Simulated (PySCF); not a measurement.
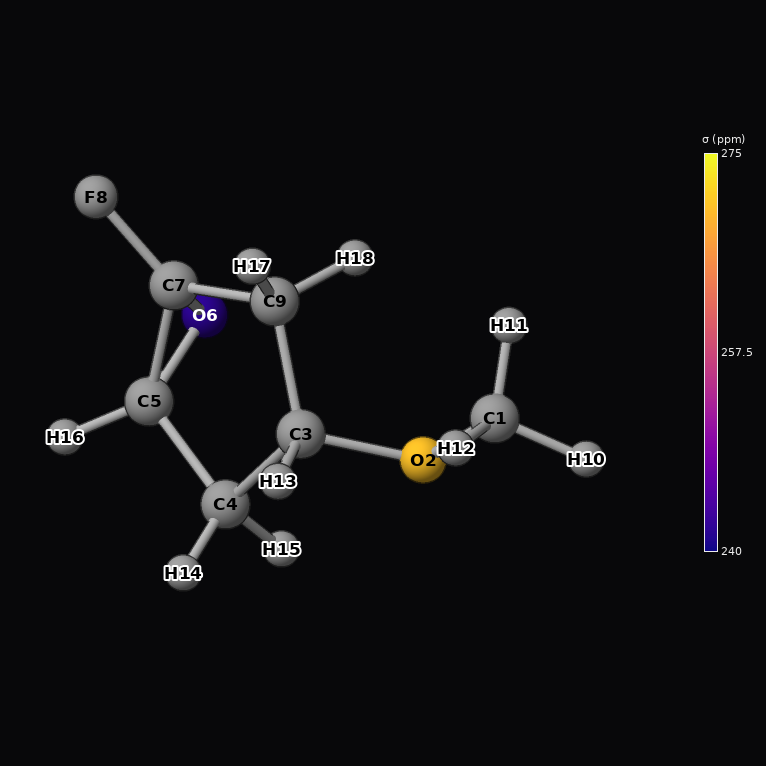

Atoms are coloured by their isotropic NMR shieldings (O only, the others grey). Geometry: a frame of a GFN2-xTB molecular-dynamics simulation, not a minimum. Method: GIAO PBE0/pcSseg-1 NMR shielding, non-relativistic, gas phase (PySCF 2.14.0).

List the isotropic NMR shieldings of the O atoms.

```
atom  σ (ppm)
  O2    270.4
  O6    242.0
```

Cost: the PBE0/pcSseg-1 NMR shielding run behind this (18 atoms in its input) took 82 s of wall time on one thread (processor not recorded).
